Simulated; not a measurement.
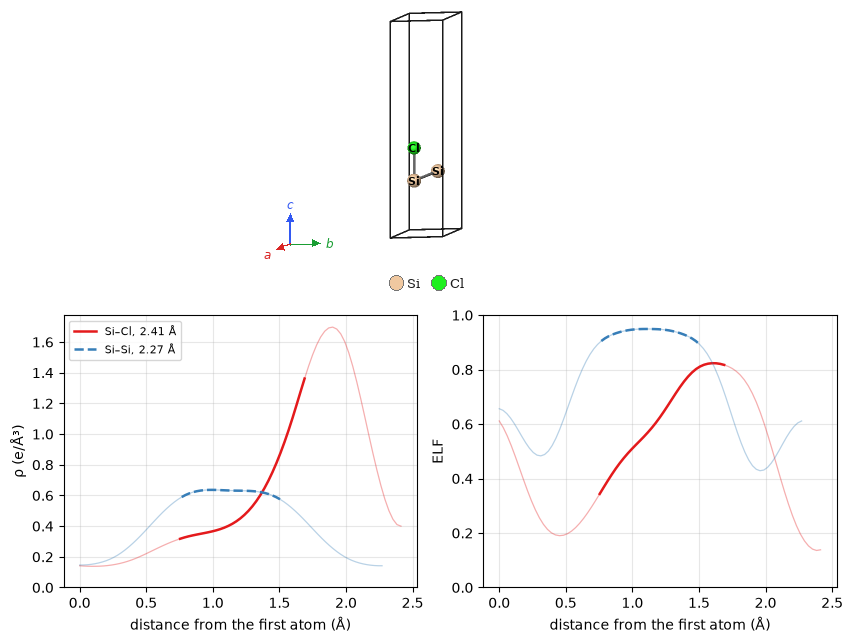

Figure. Si2Cl (slab). Valence charge density (pseudo) and ELF along straight lines between neighbouring atoms. Thin, pale parts lie inside the atomic spheres. The structure is drawn too.

A point of a scan over the structure, not its minimum; not relaxed (largest force 0.4 eV/Å); PAW files of the earlier set (soft_1); the program warned that a starting moment wasn't kept; spin-polarised, but the moments vanished.

Method: DFT PBE+D3(BJ), scalar-relativistic, plane waves, PAW.

In a PAW calculation such maps are meaningful between the atoms, not at the nuclei.

Input

```
crystal:
  lattice:
    - [3.847525477, 0.0, 0.0]
    - [-1.9237627385, 3.3320548047, 0.0]
    - [0.0, 0.0, 15.9707979058]
  atoms:
    - { symbol: Si, position: [0.3333333333, 0.6666666667, 0.2799357886] }
    - { symbol: Si, position: [0.6666666667, 0.3333333333, 0.250457117] }
    - { symbol: Cl, position: [0.6666666667, 1.3333333333, 0.3989760297], spin: 1.0 }
basis:
  ecutwfc: 420
kpoints:
  mp_grid: { grid: [9, 9, 1] }
hamiltonian:
  xc: pbe
  pseudopotentials: { kind: paw, paw: { folder: soft_1 } }
  dispersion: d3bj
scf:
  occupations: { method: gaussian, width: 0.1 }
output:
  forces: true
  eigenvalues: true
  populations: true
  write_density: true
  write_potential: true
  elf: true
  volumetric_format: npy
magnetization:
  spin_polarized: true
relax:
  adjacent_minimum: "off"
  f_tol: 0.025
  max_steps: 16
  constraints: [{ sites: [0, 1] }, { sites: [2], fix: xy }]
efield:
  axis: 3
  dipole_correction: true
  ramp_width: 0.04
```

Launched as:

```sh
dft run input.yaml --threads 1 --pin off --max-ram 3072MiB --backend cpu --events-out ev --progress --plain --runs-dir out
```

The fields are those of the run's last geometry, not of the input's.

### Compare the contacts.

Si–Cl (2.41 Å): the density is about 0.45 e/Å³ at the midpoint; the ELF peaks at about 0.80 in the valence shell of Cl, 0.8 Å from its nucleus, and is about 0.60 at the midpoint.
Si–Si (2.27 Å): ρ at the midpoint is about 0.63 e/Å³; the ELF peaks at about 0.95 between the atoms.

Timing: a run of the PBE+D3(BJ) relaxation behind this (3 atoms in its input) needed 35 s of wall time on one thread of Arm Neoverse V2, with a peak memory of 0.37 GiB. The host was shared with other jobs. The program was a development build.
